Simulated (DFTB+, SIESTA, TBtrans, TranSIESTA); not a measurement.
# C chain with one bond drawn out by 0.8 Å: electron transport

Which level of theory is enough for the transmission of C chain with one bond drawn out by 0.8 Å? The current runs along the third cell vector; the first and last atoms are layers of the leads.

Main program and level: SIESTA 5.4.2, TranSIESTA 5.4.2, TBtrans 5.4.2, DFTB+ 25.1 with libNEGF and DFTB+ 25.1; PBE, numerical atomic orbitals (DZP), PseudoDojo norm-conserving files converted to PSML; other levels are named step by step, in the first sound run; inputs show where later runs differ.

## (1) The starting structure

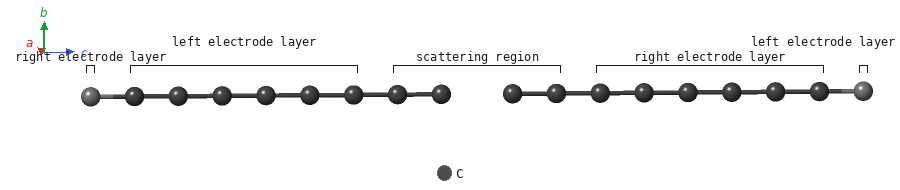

Start, viewed from the side, with the c axis across the page; carbon dark grey. Some periodic images of atoms are drawn too.

The cell holds 16 atoms: 16 C. Cell: a = 9.000 Å, b = 9.000 Å, c = 21.280 Å, α = 90.0°, β = 90.0°, γ = 90.0°. Regions: left electrode layer, 6 atoms (6 C); scattering region, 4 atoms (4 C); right electrode layer, 6 atoms (6 C). Vacuum lies along a and b. The structure's axis is c.

Structure file:

```cif
data_structure
_symmetry_space_group_name_H-M 'P 1'
_symmetry_Int_Tables_number 1
_cell_length_a 9.0000
_cell_length_b 9.0000
_cell_length_c 21.2800
_cell_angle_alpha 90.000
_cell_angle_beta 90.000
_cell_angle_gamma 90.000
_cell_volume 1723.68
loop_
_atom_site_label
_atom_site_type_symbol
_atom_site_fract_x
_atom_site_fract_y
_atom_site_fract_z
_atom_site_occupancy
C1 C 0.50000 0.50000 0.03008 1
C2 C 0.50000 0.50000 0.09023 1
C3 C 0.50000 0.50000 0.15038 1
C4 C 0.50000 0.50000 0.21053 1
C5 C 0.50000 0.50000 0.27068 1
C6 C 0.50000 0.50000 0.33083 1
C7 C 0.50000 0.50000 0.39098 1
C8 C 0.50000 0.50000 0.45113 1
C9 C 0.50000 0.50000 0.54887 1
C10 C 0.50000 0.50000 0.60902 1
C11 C 0.50000 0.50000 0.66917 1
C12 C 0.50000 0.50000 0.72932 1
C13 C 0.50000 0.50000 0.78947 1
C14 C 0.50000 0.50000 0.84962 1
C15 C 0.50000 0.50000 0.90977 1
C16 C 0.50000 0.50000 0.96992 1
```

## (2) One principal layer of the lead

The half-infinite leads enter through self-energies, which come from the Hamiltonian of one bulk principal layer. This run also gives the lead's Fermi level, to which the junction is matched.

The input, ELEC.fdf:

```
SystemLabel ELEC
NumberOfAtoms 6
NumberOfSpecies 1
%block ChemicalSpeciesLabel
  1 6 C
%endblock ChemicalSpeciesLabel
LatticeConstant 1.0 Ang
%block LatticeVectors
  9.000000 0.000000 0.000000
  0.000000 9.000000 0.000000
  0.000000 0.000000 7.680000
%endblock LatticeVectors
AtomicCoordinatesFormat Ang
%block AtomicCoordinatesAndAtomicSpecies
  4.500000 4.500000 0.640000 1
  4.500000 4.500000 1.920000 1
  4.500000 4.500000 3.200000 1
  4.500000 4.500000 4.480000 1
  4.500000 4.500000 5.760000 1
  4.500000 4.500000 7.040000 1
%endblock AtomicCoordinatesAndAtomicSpecies
XC.Functional GGA
XC.Authors PBE
PAO.BasisSize DZP
PAO.EnergyShift 0.01 Ry
PAO.SplitNorm 0.15
Mesh.Cutoff 250 Ry
ElectronicTemperature 300 K
Spin non-polarized
MaxSCFIterations 200
SCF.MustConverge true
SCF.DM.Tolerance 0.0001
SCF.H.Tolerance 0.001 eV
SCF.Mixer.Method Pulay
SCF.Mixer.Weight 0.1
SCF.Mixer.History 10
WriteMullikenPop 1
%block kgrid.MonkhorstPack
  1 0 0 0.0
  0 1 0 0.0
  0 0 40 0.0
%endblock kgrid.MonkhorstPack
Diag.ParallelOverK true
TS.HS.Save true
TS.DE.Save true
```

On the command line:

```bash
$ OMP_NUM_THREADS=1 siesta ELEC.fdf > dzp.lead.out
```

The log of the run:

```text
[set-up: chosen lines alone; mixer, timer, moment and ruler lines and repeats of a warning are left out throughout]
                           *  WELCOME TO SIESTA  *
reinit: Reading from file ELEC.fdf
reinit: System Label: ELEC
%block PAO.Basis                 # Define Basis set
# WARNING: This information might be incomplete!
C                     2                    # Species label, number of l-shells
 n=2   0   2                         # n, l, Nzeta
   4.484      3.048
   1.000      1.000
 n=2   1   2 P   1                   # n, l, Nzeta, Polarization, NzetaPol
   5.436      3.692
   1.000      1.000
%endblock PAO.Basis
siesta: System type = chain
initatomlists: Number of atoms, orbitals, and projectors:      6    78    48
redata: Spin configuration                          = none
redata: Mesh Cutoff                                 =   250.0000 Ry
redata: Max. number of SCF Iter                     =      200
Total number of electrons:    24.000000
siesta: k-grid: Number of k-points = 21
Attempting to read DM from file... Failed...
InitMesh: MESH = 90 x 90 x 80 = 648000
InitMesh: Mesh cutoff (required, used) =   250.000   276.377 Ry
[...]
iscf     Eharris(eV)        E_KS(eV)     FreeEng(eV)     dDmax    Ef(eV) dHmax(eV)
   scf:    1     -981.217886     -973.692770     -973.696456  1.930711 -6.344986  3.798724
   scf:    2     -973.997894     -973.847388     -973.851073  0.010753 -6.104894  3.228703
   scf:    3     -974.534854     -974.262692     -974.266372  0.067567 -4.781435  0.081723
   scf:    4     -974.115567     -974.200288     -974.203971  0.031432 -5.430322  1.277838
   scf:    5     -974.304626     -974.263118     -974.266799  0.028417 -4.857191  0.020149
mix: Pulay -- inversion failed, > SVD [rank/size] 2 / 4
   scf:    6     -974.263139     -974.263131     -974.266812  0.000474 -4.847671  0.000454
   scf:    7     -974.263132     -974.263132     -974.266812  0.000014 -4.847716  0.000461
SCF Convergence by DM+H criterion
max |DM_out - DM_in|         :     0.0000137065
max |H_out - H_in|      (eV) :     0.0004613547
SCF cycle converged after 7 iterations
[...]
siesta: E_KS(eV) =             -974.2631
[...]
Max    0.004784    constrained
[...]
siesta: Final energy (eV):
siesta:  Band Struct. =    -314.905693
siesta:       Kinetic =     656.701595
siesta:       Hartree =    1279.621926
siesta:         Edftu =       0.000000
siesta:       Eso     =       0.000000
siesta:    Ext. field =       0.000000
siesta:         Exch. =    -314.770114
siesta:         Corr. =     -28.551768
siesta:     Bulk bias =       0.000000
siesta:   Exch.-corr. =    -343.321882
siesta:  Ion-electron =   -3157.293406
siesta:       Ion-ion =     590.028636
siesta:       Ekinion =       0.000000
siesta: D3 dispersion =       0.000000
siesta:         Total =    -974.263132
siesta:         Fermi =      -4.847716
[...]
WARNING: BASIS_ENTHALPY and BASIS_HARRIS_ENTHALPY files are deprecated. They will be removed in future releases.
[...]
Mulliken Atomic Populations:
Atom #   charge [q] valence [e]  Species
     1     0.000024    3.999976  C
     2    -0.000048    4.000048  C
     3     0.000024    3.999976  C
     4     0.000024    3.999976  C
     5    -0.000048    4.000048  C
     6     0.000024    3.999976  C
--------------------
 Total    -0.000000
[...]
InitMesh               1       0.030       0.030     0.25
[...]
Job completed
Job completed
```

The job ended after 12 s (1 MPI rank of Intel Xeon at 2.70GHz, shared host; peak memory 0.25 GiB).

Numbers from this step:

- free energy: -974.2668 eV
- Fermi energy: -4.848 eV
- orbitals: 78
- largest coupling past the next principal layer: 0 eV

SIESTA lists orbital radii in bohr. The longest on the lead's atoms, 5.44 bohr, is 2.88 Å, so two such orbitals overlap up to 5.75 Å; the nearest atoms of layers two apart are 8.96 Å apart. The projectors of the pseudopotentials let the Hamiltonian reach a little farther than the overlap.

A principal layer may touch only the next one. The stored Hamiltonian has no element past the next layer.

## (3) The junction at zero bias, case PBE, DZP

This step: PBE, numerical atomic orbitals (DZP), PseudoDojo norm-conserving files converted to PSML; open system by non-equilibrium Green functions (TranSIESTA 5.4.2).

Now the junction itself. A periodic cycle gives a start, then the density is found from Green functions with open boundaries, summed on a complex contour that starts below the deepest valence shell.

The input, DEV.fdf:

```
SystemLabel DEV
NumberOfAtoms 16
NumberOfSpecies 1
%block ChemicalSpeciesLabel
  1 6 C
%endblock ChemicalSpeciesLabel
LatticeConstant 1.0 Ang
%block LatticeVectors
  9.000000 0.000000 0.000000
  0.000000 9.000000 0.000000
  0.000000 0.000000 21.280000
%endblock LatticeVectors
AtomicCoordinatesFormat Ang
%block AtomicCoordinatesAndAtomicSpecies
  4.500000 4.500000 0.640000 1
  4.500000 4.500000 1.920000 1
  4.500000 4.500000 3.200000 1
  4.500000 4.500000 4.480000 1
  4.500000 4.500000 5.760000 1
  4.500000 4.500000 7.040000 1
  4.500000 4.500000 8.320000 1
  4.500000 4.500000 9.600000 1
  4.500000 4.500000 11.680000 1
  4.500000 4.500000 12.960000 1
  4.500000 4.500000 14.240000 1
  4.500000 4.500000 15.520000 1
  4.500000 4.500000 16.800000 1
  4.500000 4.500000 18.080000 1
  4.500000 4.500000 19.360000 1
  4.500000 4.500000 20.640000 1
%endblock AtomicCoordinatesAndAtomicSpecies
XC.Functional GGA
XC.Authors PBE
PAO.BasisSize DZP
PAO.EnergyShift 0.01 Ry
PAO.SplitNorm 0.15
Mesh.Cutoff 250 Ry
ElectronicTemperature 300 K
Spin non-polarized
MaxSCFIterations 200
SCF.MustConverge true
SCF.DM.Tolerance 0.002
SCF.H.Tolerance 0.03 eV
TS.SCF.DM.Tolerance 0.0001
TS.SCF.H.Tolerance 2.205e-04 Ry
SCF.Mixer.Method Pulay
SCF.Mixer.Weight 0.1
SCF.Mixer.History 10
WriteMullikenPop 1
%block kgrid.MonkhorstPack
  1 0 0 0.0
  0 1 0 0.0
  0 0 8 0.0
%endblock kgrid.MonkhorstPack
%block TS.Elecs
  Left
  Right
%endblock TS.Elecs
%block TS.Elec.Left
  HS ELEC.TSHS
  DM-init bulk
  chemical-potential Left
  semi-inf-direction -A3
  electrode-position 1
  bulk true
  Eta 0.0001 eV
  Out-of-core true
  tbt.Out-of-core false
%endblock TS.Elec.Left
%block TS.Elec.Right
  HS ELEC.TSHS
  DM-init bulk
  chemical-potential Right
  semi-inf-direction +A3
  electrode-position end -1
  bulk true
  Eta 0.0001 eV
  Out-of-core true
  tbt.Out-of-core false
%endblock TS.Elec.Right
%block TS.ChemPots
  Left
  Right
%endblock TS.ChemPots
%block TS.ChemPot.Left
  mu V/2
  contour.eq
    begin
      C-Left
      T-Left
    end
%endblock TS.ChemPot.Left
%block TS.Contour.C-Left
  part circle
  from -30.0 eV + V/2 to -10 kT + V/2
  points 25
  method g-legendre
%endblock TS.Contour.C-Left
%block TS.Contour.T-Left
  part tail
  from prev to inf
  points 10
  method g-fermi
%endblock TS.Contour.T-Left
%block TS.ChemPot.Right
  mu -V/2
  contour.eq
    begin
      C-Right
      T-Right
    end
%endblock TS.ChemPot.Right
%block TS.Contour.C-Right
  part circle
  from -30.0 eV - V/2 to -10 kT - V/2
  points 25
  method g-legendre
%endblock TS.Contour.C-Right
%block TS.Contour.T-Right
  part tail
  from prev to inf
  points 10
  method g-fermi
%endblock TS.Contour.T-Right
TS.Elecs.Neglect.Principal true
TS.Contours.Eq.Pole 2.5 eV
%block TS.Contours.nEq
  neq
%endblock TS.Contours.nEq
%block TS.Contour.nEq.neq
  part line
  from -|V|/2 - 5 kT to |V|/2 + 5 kT
  delta 0.02 eV
  method mid-rule
%endblock TS.Contour.nEq.neq
Diag.ParallelOverK true
SaveElectrostaticPotential true
DM.UseSaveDM true
SolutionMethod transiesta
TS.Voltage 0 eV
TS.SCF.dQ.Converge false
TS.Contours.nEq.Eta 0.005 eV
```

On the command line:

```bash
$ OMP_NUM_THREADS=1 siesta DEV.fdf > dzp.scf0.out
```

The log of the run:

```text
[set-up: chosen lines alone; mixer, timer, moment and ruler lines and repeats of a warning are left out throughout]
                           *  WELCOME TO SIESTA  *
reinit: Reading from file DEV.fdf
reinit: System Label: DEV
# WARNING: This information might be incomplete!
siesta: System type = chain
initatomlists: Number of atoms, orbitals, and projectors:     16   208   128
redata: Spin configuration                          = none
redata: Mesh Cutoff                                 =   250.0000 Ry
redata: Max. number of SCF Iter                     =      200
Total number of electrons:    64.000000
siesta: k-grid: Number of k-points = 5
ts: Voltage                                         =    0.0000 Volts
ts: Electronic temperature                          =  300.000000 K
ts: Solution method                                 =    BTD
ts:           >> Electrodes <<
ts: >> Left
ts:   Semi-infinite direction for electrode         = negative wrt. E3
ts:   Chemical shift                                =    0.000000 eV
ts:   Electronic temperature                        =  300.000000 K
ts:   Bulk H, S in electrode region                 =    T
ts: >> Right
ts:   Semi-infinite direction for electrode         = positive wrt. E3
ts:   Chemical shift                                =    0.000000 eV
ts:   Electronic temperature                        =  300.000000 K
ts:   Bulk H, S in electrode region                 =    T
ts:            >> Residual contour <<
ts:    Number of poles                              =   16
ts:          >> Equilibrium contour <<
 Left principal cell is perfect!
 Right principal cell is perfect!
Attempting to read DM, EDM from TSDE file... Failed...
Attempting to read DM from file... Failed...
transiesta: Initialization run using siesta
InitMesh: MESH = 90 x 90 x 216 = 1749600
InitMesh: Mesh cutoff (required, used) =   250.000   276.377 Ry
[...]
iscf     Eharris(eV)        E_KS(eV)     FreeEng(eV)     dDmax    Ef(eV) dHmax(eV)
   scf:    1    -2599.217213    -2587.339361    -2587.339361  1.933553 -6.107948  7.216566
   scf:    2    -2592.923081    -2591.280072    -2591.280072  0.094341 -6.109127  4.355656
   scf:    3    -2592.164890    -2591.749429    -2591.749430  0.020766 -6.009245  3.601604
   scf:    4    -2592.947111    -2592.532628    -2592.532750  0.064290 -5.486271  1.422882
   scf:    5    -2592.851965    -2592.735210    -2592.735320  0.026134 -5.033789  0.352188
   scf:    6    -2592.748858    -2592.744714    -2592.744848  0.003271 -5.033713  0.094009
   scf:    7    -2592.743585    -2592.745541    -2592.745635  0.006669 -5.025550  0.177608
   scf:    8    -2592.746210    -2592.746576    -2592.746710  0.001399 -5.041266  0.048020
   scf:    9    -2592.746964    -2592.746871    -2592.746993  0.004256 -5.048551  0.021403
   scf:   10    -2592.746916    -2592.746898    -2592.747022  0.000123 -5.049636  0.008458
SCF Convergence by DM+H criterion
max |DM_out - DM_in|         :     0.0001233369
max |H_out - H_in|      (eV) :     0.0084576049
SCF cycle converged after 10 iterations
[...]
*  WELCOME TO TRANSIESTA  *
[...]
transiesta: Initializing bulk DM in electrodes.
[...]
transiesta: Charge distribution, target =     64.00000
Total charge                  [Q]  :     63.84180
Device                        [D]  :     14.35583
Left                          [E1] :    22.36469
Left                 / device [C1] :     1.56065
Right                         [E2] :    22.36469
Right                / device [C2] :     1.56065
Other                         [O]  :      1.63531
Excess charge                [dQ]  : -1.58199E-01
ts-q:         D        E1        C1        E2        C2         dQ
ts-q:    14.412    22.365     0.949    22.365     0.949 -0.133E+01
[...]
iscf     Eharris(eV)        E_KS(eV)     FreeEng(eV)     dDmax    Ef(eV) dHmax(eV)
ts-scf:    1    -3763.725600    -3793.233870    -3793.233870  0.888540 -5.049636  9.288413
ts-q:    17.985    22.365     1.547    22.365     1.547  0.344E+01
ts-scf:    2    -3773.846868    -3822.651963    -3822.651963  1.038351 -5.049636 30.336590
ts-q:    14.814    22.365     1.615    22.365     1.615  0.408E+00
ts-scf:    3    -3809.984194    -3832.069235    -3832.069235  0.965013 -5.049636  4.782432
ts-q:    14.562    22.365     1.613    22.365     1.613  0.153E+00
ts-scf:    4    -3820.004034    -3826.262921    -3826.262921  0.469193 -5.049636  2.016574
ts-q:    14.287    22.365     1.513    22.365     1.513 -0.322E+00
ts-scf:    5    -3802.626813    -3815.079375    -3815.079375  0.319081 -5.049636  2.383629
ts-q:    14.349    22.365     1.558    22.365     1.558 -0.171E+00
ts-scf:    6    -3822.235766    -3818.683236    -3818.683236  0.071549 -5.049636  1.065981
ts-q:    14.715    22.365     1.636    22.365     1.636  0.352E+00
ts-scf:    7    -3835.624325    -3827.596067    -3827.596067  0.224937 -5.049636  2.777209
ts-q:    14.656    22.365     1.628    22.365     1.628  0.277E+00
ts-scf:    8    -3825.336244    -3826.459209    -3826.459209  0.049111 -5.049636  2.256772
ts-q:    14.603    22.365     1.629    22.365     1.629  0.227E+00
ts-scf:    9    -3824.480175    -3825.471194    -3825.471194  0.036774 -5.049636  1.782832
ts-q:    14.418    22.365     1.583    22.365     1.583 -0.507E-01
ts-scf:   10    -3815.438904    -3820.558548    -3820.558548  0.139067 -5.049636  0.271177
ts-q:    14.457    22.365     1.593    22.365     1.593  0.738E-02
ts-scf:   11    -3822.850701    -3821.709146    -3821.709146  0.028834 -5.049636  0.193598
ts-q:    14.453    22.365     1.590    22.365     1.590 -0.168E-02
ts-scf:   12    -3821.354234    -3821.531910    -3821.531910  0.004250 -5.049636  0.125489
ts-q:    14.448    22.365     1.589    22.365     1.589 -0.946E-02
ts-scf:   13    -3821.237386    -3821.384858    -3821.384858  0.003567 -5.049636  0.087352
ts-q:    14.433    22.365     1.589    22.365     1.589 -0.252E-01
ts-scf:   14    -3821.050865    -3821.218656    -3821.218656  0.003914 -5.049636  0.045780
ts-q:    14.444    22.365     1.588    22.365     1.588 -0.154E-01
ts-scf:   15    -3821.367264    -3821.292914    -3821.292914  0.004201 -5.049636  0.053933
ts-q:    14.439    22.365     1.588    22.365     1.588 -0.196E-01
ts-scf:   16    -3821.247195    -3821.270202    -3821.270202  0.001689 -5.049636  0.010172
ts-q:    14.439    22.365     1.588    22.365     1.588 -0.198E-01
ts-scf:   17    -3821.263799    -3821.267004    -3821.267004  0.000082 -5.049636  0.009021
ts-q:    14.438    22.365     1.588    22.365     1.588 -0.209E-01
ts-scf:   18    -3821.225352    -3821.246209    -3821.246209  0.000455 -5.049636  0.000555
ts-q:    14.438    22.365     1.588    22.365     1.588 -0.209E-01
ts-scf:   19    -3821.243533    -3821.244873    -3821.244873  0.000031 -5.049636  0.000012
SCF Convergence by DM+H criterion
max |DM_out - DM_in|         :     0.0000312001
max |H_out - H_in|      (eV) :     0.0000122410
     Q(TS) - Q(dev)          :    -0.0209498358
SCF cycle converged after 19 iterations
[...]
siesta: E_KS(eV) =            -2592.9634
[...]
Max    5.283043    constrained
[...]
Max    5.283043    constrained
[...]
transiesta: Charge distribution, target =     64.00000
Total charge                  [Q]  :     63.97905
Device                        [D]  :     14.43821
Left                          [E1] :    22.36469
Left                 / device [C1] :     1.58808
Right                         [E2] :    22.36469
Right                / device [C2] :     1.58808
Other                         [O]  :      1.63531
Excess charge                [dQ]  : -2.09498E-02
[...]
siesta: Final energy (eV):
siesta:  Band Struct. =    -833.905015
siesta:       Kinetic =    1732.795001
siesta:       Hartree =    3311.426457
siesta:         Edftu =       0.000000
siesta:       Eso     =       0.000000
siesta:    Ext. field =       0.000000
siesta:         Exch. =    -832.804154
siesta:         Corr. =     -75.357127
siesta:     Bulk bias =       0.000000
siesta:   Exch.-corr. =    -908.161281
siesta:  Ion-electron =   -8202.973314
siesta:       Ion-ion =    1473.949703
siesta:       Ekinion =       0.000000
siesta: D3 dispersion =       0.000000
siesta:         Total =   -2592.963434
ts:         E-dN  =       0.000000
ts:     Band Stru =    -232.462583
ts:       Kinetic =     442.452132
ts:      Ion-elec =   -8140.911884
ts:         Total =   -3821.244873
siesta:         Fermi =      -5.049636
siesta: Atomic forces (eV/Ang):
siesta:      1    0.000000    0.000000    0.005547
siesta:      2    0.000000    0.000000    0.017100
siesta:      3    0.000000    0.000000    0.037008
siesta:      4    0.000000    0.000000    0.075659
siesta:      5   -0.000000    0.000000    0.053539
siesta:      6   -0.000000    0.000000   -2.055153
siesta:      7    0.000000    0.000000    5.283043
siesta:      8    0.000000    0.000000    5.186046
siesta:      9   -0.000000    0.000000   -5.186046
siesta:     10   -0.000000   -0.000000   -5.283043
siesta:     11    0.000000   -0.000000    2.055153
siesta:     12    0.000000    0.000000   -0.053539
siesta:     13    0.000000    0.000000   -0.075659
siesta:     14    0.000000    0.000000   -0.037008
siesta:     15    0.000000    0.000000   -0.017100
siesta:     16   -0.000000    0.000000   -0.005547
siesta: ----------------------------------------
siesta:    Tot    0.000000    0.000000    0.000000
[...]
WARNING: BASIS_ENTHALPY and BASIS_HARRIS_ENTHALPY files are deprecated. They will be removed in future releases.
[...]
Mulliken Atomic Populations:
Atom #   charge [q] valence [e]  Species
     1     0.000024    3.999976  C
     2    -0.000048    4.000048  C
     3     0.000024    3.999976  C
     4     0.000204    3.999796  C
     5    -0.001150    4.001150  C
     6     0.024567    3.975433  C
     7    -0.017296    4.017296  C
     8     0.004152    3.995848  C
     9     0.004152    3.995848  C
    10    -0.017296    4.017296  C
    11     0.024567    3.975433  C
    12    -0.001150    4.001150  C
    13     0.000204    3.999796  C
    14     0.000024    3.999976  C
    15    -0.000048    4.000048  C
    16     0.000024    3.999976  C
--------------------
 Total     0.020950
[...]
dhscf: Vacuum level (max, mean) =   -0.088979   -0.116157 eV
[...]
InitMesh               1       0.042       0.042     0.06
[...]
Job completed
Job completed
```

The job ended after 74 s (1 MPI rank; peak memory 0.41 GiB).

Numbers from this step:

| Property | Result |
| --- | --- |
| orbitals | 208 |
| excess charge of the open region | -0.0209 e |

The open region is not held to a fixed charge; it ends 0.021 electron under neutrality, which is small.

[end of part 1 of 4]

[Logs are printed without paths, hosts, clocks, repeated set-up lines and the standing remarks that a program may print on its own settings, such as how far it seeks lower states.]

[Hosts, paths, dates, database ids (printed as entryN), source tags and the programs' standing remarks are cut or masked in the printed files.]

[The hand estimate by Mott's formula is printed only where it lies within 25 % of the full integral.]
